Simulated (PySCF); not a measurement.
## BN (charge +1): single-point calculation

BN (boron nitride), charge +1, multiplicity 2, computed with NEVPT2/STO-3G, ROHF (PySCF 2.14.0).

The geometry is that of the parent species in another charge or spin state. The geometry comes from this level: GFN2-xTB. Figures and captions count atoms from 1; the log counts them from 0 in places.

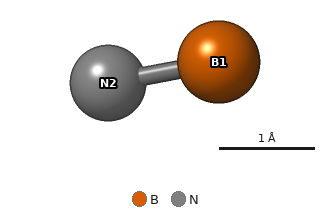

Fig. 1: The structure (ball-and-stick view, seen at a tilt; atoms are numbered from 1 in the order of the input).

Summary:

- outcome: converged
- total energy: −77.656182 hartree
- SCF energy: −77.542325 hartree
- correlation energy: −0.113857 hartree
- basis functions: 10
- ⟨S²⟩: 0.750
- hardware: 1 thread of Intel Xeon @ 2.90GHz (Ice Lake), 16 GiB of memory available, shared host
- wall time: 0.75 s
- peak memory: 0.12 GiB

Notes:

Also noted for this run: dipole of an ion depends on the origin.

The input (input.py):
```python
import numpy
from pyscf import gto, scf, mp, mcscf, mrpt

molecule = gto.M(
    atom=[
    ('B', (0.000000, 0.000000, 0.000000)),
    ('N', (0.000000, 0.000000, 1.268430)),
],
    max_memory=1860,
    basis='sto-3g',
    verbose=4,
    spin=1,
    charge=1,
)

myscf = scf.ROHF(molecule)
myscf.conv_tol = 1e-10
myscf.kernel()
if not myscf.converged:
    myscf = myscf.newton().run(myscf.mo_coeff, myscf.mo_occ)

pt = mp.MP2(scf.addons.convert_to_uhf(myscf)).run()
noons, natorbs = mcscf.addons.make_natural_orbitals(pt)
print('natural occupations', numpy.round(noons[:40], 4))
cas = mcscf.CASSCF(myscf, 3, 3)
cas.fix_spin_(ss=0.75)
cas.natorb = True
cas.kernel(natorbs)
e_pt2 = mrpt.NEVPT(cas).kernel()
energy = cas.e_tot + e_pt2
print('E(%s) = %.9f' % ('NEVPT2', energy))
```

Launch command:
```bash
OMP_NUM_THREADS=1 python input.py
```

What the program printed:
```
PySCF version 2.14.0

[INPUT] num. atoms = 2
[INPUT] num. electrons = 11
[INPUT] charge = 1
[INPUT] spin (= nelec alpha-beta = 2S) = 1
[INPUT] symmetry False subgroup None
[INPUT] Mole.unit = angstrom
[INPUT] Symbol           X                Y                Z      unit          X                Y                Z       unit  Magmom
[INPUT]  1 B      0.000000000000   0.000000000000   0.000000000000 AA    0.000000000000   0.000000000000   0.000000000000 Bohr   0.0
[INPUT]  2 N      0.000000000000   0.000000000000   1.268430000000 AA    0.000000000000   0.000000000000   2.396985308182 Bohr   0.0

nuclear repulsion = 14.6016748123271
number of shells = 6
number of NR pGTOs = 30
number of NR cGTOs = 10
basis = sto-3g
ecp = {}

******** <class 'pyscf.scf.rohf.ROHF'> ********
method = ROHF
initial guess = minao
damping factor = 0
level_shift factor = 0
DIIS = <class 'pyscf.scf.diis.CDIIS'>
diis_start_cycle = 1
diis_space = 8
diis_damp = 0
SCF conv_tol = 1e-10
SCF conv_tol_grad = None
SCF max_cycles = 50
direct_scf = True
direct_scf_tol = 1e-13
num. doubly occ = 5  num. singly occ = 1
Set gradient conv threshold to 1e-05
init E= -77.9169600582496
  HOMO = -0.250429705762175  LUMO = -0.0941578344333591  gap/eV = 4.25237
cycle= 1 E= -77.4804494030944  delta_E= 0.437  |g|= 0.324  |ddm|= 1.67
  HOMO = -0.50960446000438  LUMO = -0.397286649815847  gap/eV = 3.05632
cycle= 2 E= -77.4758066765588  delta_E= 0.00464  |g|= 0.389  |ddm|= 0.647
  HOMO = -0.568615667666424  LUMO = -0.37536406933656  gap/eV = 5.25864
cycle= 3 E= -77.5343166291522  delta_E= -0.0585  |g|= 0.0576  |ddm|= 0.378
  HOMO = -0.557617276388534  LUMO = -0.367973484334618  gap/eV = 5.16047
cycle= 4 E= -77.5384003751973  delta_E= -0.00408  |g|= 0.0353  |ddm|= 0.107
  HOMO = -0.548149272580938  LUMO = -0.368600053326085  gap/eV = 4.88578
cycle= 5 E= -77.5413450905257  delta_E= -0.00294  |g|= 0.0154  |ddm|= 0.145
  HOMO = -0.54638669234788  LUMO = -0.365489696903702  gap/eV = 4.92246
cycle= 6 E= -77.5422965306466  delta_E= -0.000951  |g|= 0.00654  |ddm|= 0.142
  HOMO = -0.546532738803534  LUMO = -0.366708448658131  gap/eV = 4.89327
cycle= 7 E= -77.5423181147096  delta_E= -2.16e-05  |g|= 0.00117  |ddm|= 0.00797
  HOMO = -0.546393583151785  LUMO = -0.366755865159757  gap/eV = 4.88819
cycle= 8 E= -77.5423241646102  delta_E= -6.05e-06  |g|= 0.000519  |ddm|= 0.00871
  HOMO = -0.546609155892196  LUMO = -0.366586769410457  gap/eV = 4.89866
cycle= 9 E= -77.5423253695749  delta_E= -1.2e-06  |g|= 0.00031  |ddm|= 0.00397
  HOMO = -0.546590269678697  LUMO = -0.366532546191624  gap/eV = 4.89962
cycle= 10 E= -77.5423254140905  delta_E= -4.45e-08  |g|= 4.08e-05  |ddm|= 0.000393
  HOMO = -0.546586469957165  LUMO = -0.366527415651261  gap/eV = 4.89966
cycle= 11 E= -77.5423254151338  delta_E= -1.04e-09  |g|= 4.09e-06  |ddm|= 9.76e-05
  HOMO = -0.546585702456649  LUMO = -0.366526758160692  gap/eV = 4.89965
cycle= 12 E= -77.5423254151398  delta_E= -5.94e-12  |g|= 1.03e-06  |ddm|= 7.36e-06
  HOMO = -0.546586021491333  LUMO = -0.366526819461918  gap/eV = 4.89966
```

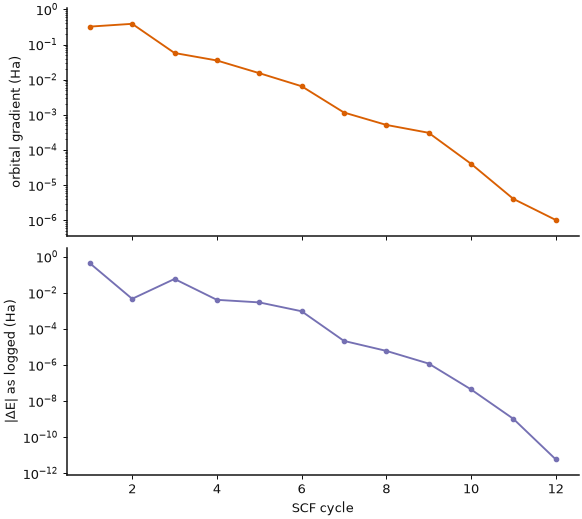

Fig. 2: Convergence of the self-consistent field: orbital gradient and size of the energy change against the SCF cycle. The residual falls almost steadily, with no more than small rises.

```
Extra cycle  E= -77.5423254151399  delta_E= -1.14e-13  |g|= 1.12e-06  |ddm|= 1.92e-06
converged SCF energy = -77.5423254151399

******** <class 'pyscf.mp.ump2.UMP2'> ********
nocc = (np.int64(6), np.int64(5)), nmo = (10, 10)
E(UMP2) = -77.6635556256802  E_corr = -0.121230210540275
E(SCS-UMP2) = -77.6625676084592  E_corr = -0.120242193319359
E_corr(same-spin) = -0.0291162223026596
E_corr(oppo-spin) = -0.0921139882376157
natural occupations [2.     1.9999 1.991  1.9344 1.9283 0.9763 0.0725 0.0622 0.0295 0.0057]

******** <class 'pyscf.mcscf.mc1step.CASSCF'> ********
CAS (2e+1e, 3o), ncore = 4, nvir = 3
max_cycle_macro = 50
max_cycle_micro = 4
conv_tol = 1e-07
conv_tol_grad = None
orbital rotation max_stepsize = 0.02
orbital rotation threshold for CI restart = 0.01
augmented hessian ah_max_cycle = 30
augmented hessian ah_conv_tol = 1e-12
augmented hessian ah_linear dependence = 1e-14
augmented hessian ah_level shift = 1e-08
augmented hessian ah_start_tol = 2.5
augmented hessian ah_start_cycle = 3
augmented hessian ah_grad_trust_region = 3
kf_trust_region = 3
kf_interval = 4
ci_response_space = 4
ci_grad_trust_region = 3
with_dep4 0
natorb = True
canonicalization = True
sorting_mo_energy = False
ao2mo_level = 2
internal_rotation = False
******** <class 'pyscf.fci.addons.SpinPenaltyFCISolver'> ********
max. cycles = 50
conv_tol = 1e-08
davidson only = True
linear dependence = 1e-12
level shift = 0.001
max iter space = 12
nroots = 1
pspace_size = 400
spin = None
CASCI E = -77.5785443107194  S^2 = 0.7500000
Set conv_tol_grad to 0.000316228
macro iter   1 (  9 JK    4 micro), CASSCF E = -77.5797715554483  dE = -1.22724473e-03  S^2 = 0.7500000
               |grad[o]|= 0.03  |grad[c]|=0.0035  |ddm|=0.0548  |maxRot[o]|=0.0392
macro iter   2 (  7 JK    3 micro), CASSCF E = -77.5797749303305  dE = -3.37488218e-06  S^2 = 0.7500000
               |grad[o]|=0.00161  |grad[c]|=0.000112  |ddm|=0.00292  |maxRot[o]|=0.00182
macro iter   3 (  3 JK    1 micro), CASSCF E = -77.5797749447348  dE = -1.44042787e-08  S^2 = 0.7500000
               |grad[o]|=0.00011  |grad[c]|=4.76e-05  |ddm|=0.000133  |maxRot[o]|=8.63e-05
1-step CASSCF converged in   3 macro ( 19 JK   8 micro) steps
CASSCF canonicalization
Natural occ [1.89921615 1.         0.10078385]
Natural orbital (expansion on meta-Lowdin AOs) in CAS space
               #1        #2        #3
0 B 1s          -0.00000   0.00000  -0.00000
0 B 2s           0.00000  -0.00000   0.00000
0 B 2px         -0.67010   0.02152   0.74110
0 B 2py         -0.02791  -0.51676   0.03087
0 B 2pz          0.00000  -0.00000  -0.00000
1 N 1s          -0.00000  -0.00000   0.00000
1 N 2s          -0.00000   0.00000  -0.00000
1 N 2px         -0.74110   0.03562  -0.67010
1 N 2py         -0.03087  -0.85512  -0.02791
1 N 2pz         -0.00000  -0.00000   0.00000
<CAS-nat-orb|mo-hf>  5      5       -0.99898521
<CAS-nat-orb|mo-hf>  6      6       -0.99913442
<CAS-nat-orb|mo-hf>  7      8        0.99898521
CASSCF energy = -77.5797749447348
CASCI E = -77.5797749447348  E(CI) = -3.90701211478557  S^2 = 0.7500000

******** <class 'pyscf.mrpt.nevpt2.NEVPT'> ********
NEVPT2 (2e+1e, 3o), ncore = 4, nvir = 3
root = 0
Natural occ [1.89921615 1.         0.10078385]
Natural orbital (expansion on meta-Lowdin AOs) in CAS space
               #1        #2        #3
0 B 1s          -0.00000   0.00000  -0.00000
0 B 2s           0.00000  -0.00000   0.00000
0 B 2px         -0.67010   0.02152   0.74110
0 B 2py         -0.02791  -0.51676   0.03087
0 B 2pz          0.00000  -0.00000  -0.00000
1 N 1s          -0.00000  -0.00000   0.00000
1 N 2s          -0.00000   0.00000  -0.00000
1 N 2px         -0.74110   0.03562  -0.67010
1 N 2py         -0.03087  -0.85512  -0.02791
1 N 2pz         -0.00000  -0.00000   0.00000
<CAS-nat-orb|mo-hf>  5      5       -0.99898521
<CAS-nat-orb|mo-hf>  6      6       -0.99913442
<CAS-nat-orb|mo-hf>  7      8        0.99898521
Sr    (-1)',   E = -0.01146333657339
Si    (+1)',   E = -0.00000000000000
Sijrs (0)  ,   E = -0.01756264982027
Sijr  (+1) ,   E = -0.00270138299423
Srsi  (-1) ,   E = -0.01376536704849
Srs   (-2) ,   E = -0.00040562289341
Sij   (+2) ,   E = -0.00130558937220
Sir   (0)' ,   E = -0.02920354512841
Nevpt2 Energy = -0.076407493830402
E(NEVPT2) = -77.656182439
```
